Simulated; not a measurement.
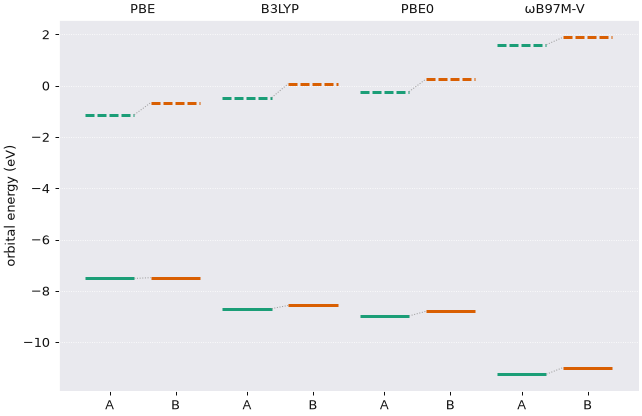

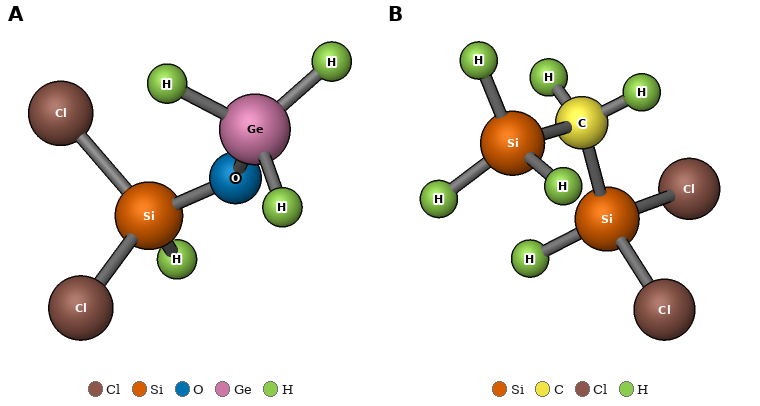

One change: A, GeSiH₄OCl₂ (SMILES Cl[SiH](Cl)[O][GeH3]), becomes B, CH₆Cl₂Si₂ (SMILES [SiH3]C[SiH](Cl)Cl). GeH₃O (bound through O) on Si is replaced by CH₅Si (bound through C). HOMO (solid) and LUMO (dashed) computed in def2-TZVPP at PBE0-D4/def2-TZVP geometries, both minima by their frequencies, gas phase. Empty levels above zero depend strongly on the basis.

What does the change do to HOMO and LUMO?

Answer. PBE: the HOMO rises by 0.03 eV, the LUMO rises by 0.47 eV, and the separation goes from 6.38 to 6.83 eV. B3LYP: the HOMO rises by 0.12 eV, the LUMO rises by 0.54 eV, and the separation goes from 8.23 to 8.64 eV. PBE0: the HOMO rises by 0.17 eV, the LUMO rises by 0.48 eV, and the separation goes from 8.74 to 9.05 eV. ωB97M-V: the HOMO rises by 0.26 eV, the LUMO rises by 0.28 eV, and the separation goes from 12.85 to 12.88 eV.

Do the functionals agree on the effect?

Answer. They agree on the direction for both levels; the HOMO shift lies between 0.03 and 0.26 eV and the LUMO shift between 0.28 and 0.54 eV, while the separations themselves differ by up to 6.5 eV between functionals.

Note: one conformer of each flexible molecule.
